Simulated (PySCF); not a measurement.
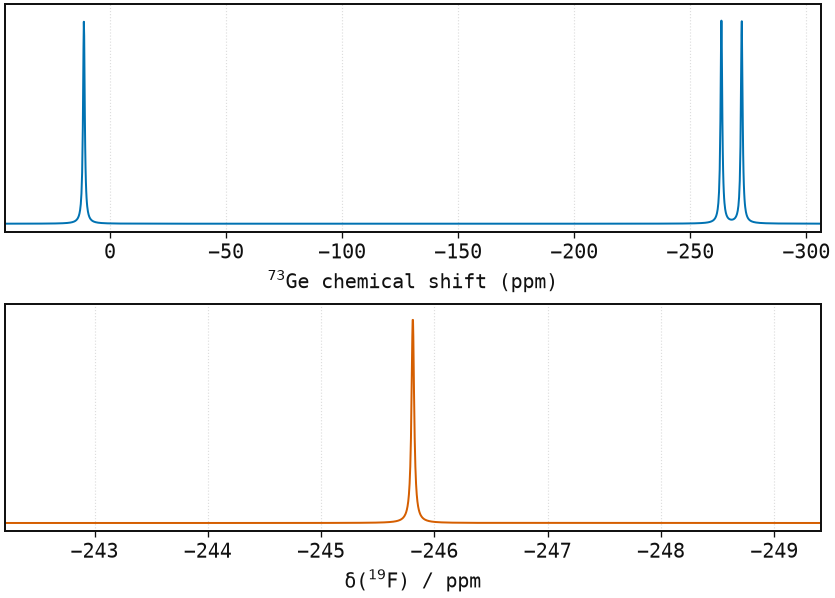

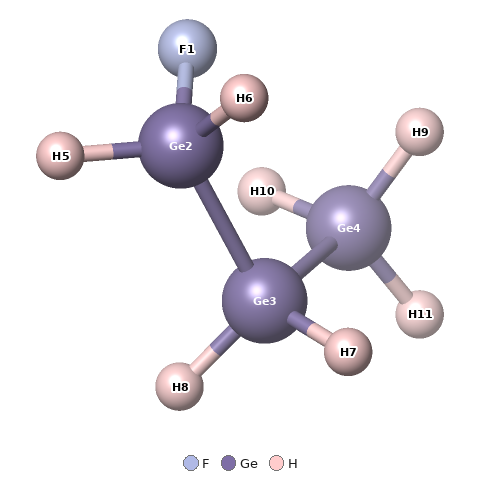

Spectrum and numbered structure of Ge₃H₇F, SMILES [F][GeH2][GeH2][GeH3], singlet. GIAO shifts, WP04/pcSseg-2, PySCF, at a PBE0-D3(BJ)/def2-SVP geometry (no frequency check), against GeMe₄ for ⁷³Ge and CFCl₃ for ¹⁹F computed at the same level (¹⁹F: this reference is a hard case for the method, so all values can be off together by tens of ppm, and differences between signals are safer). Gas phase, fully decoupled, line heights follow the number of nuclei, widths are arbitrary (no quadrupolar broadening); values of one conformer, averaged over nuclei that symmetry or rotation about single bonds exchange, these motions taken as fast; other conformers aren't averaged in.

Assign the ⁷³Ge signals to the numbered atoms.

Answer.
```tsv
δ (ppm)	nuclei	atoms
11.3	1	Ge2
−263.4	1	Ge3
−272.2	1	Ge4
```

Where does the ¹⁹F line lie?

Answer. At −245.8 ppm (F1).

Caveats: relativity, spin-orbit coupling included, is left out, which matters for Ge nuclei and their neighbours.

Run time: the WP04/pcSseg-2 NMR shielding run behind this (11 atoms in its input) needed 81 s of wall time on one thread of Arm Neoverse V2, with a peak memory of 1.5 GiB. The host was shared with other jobs, which can slow a run.
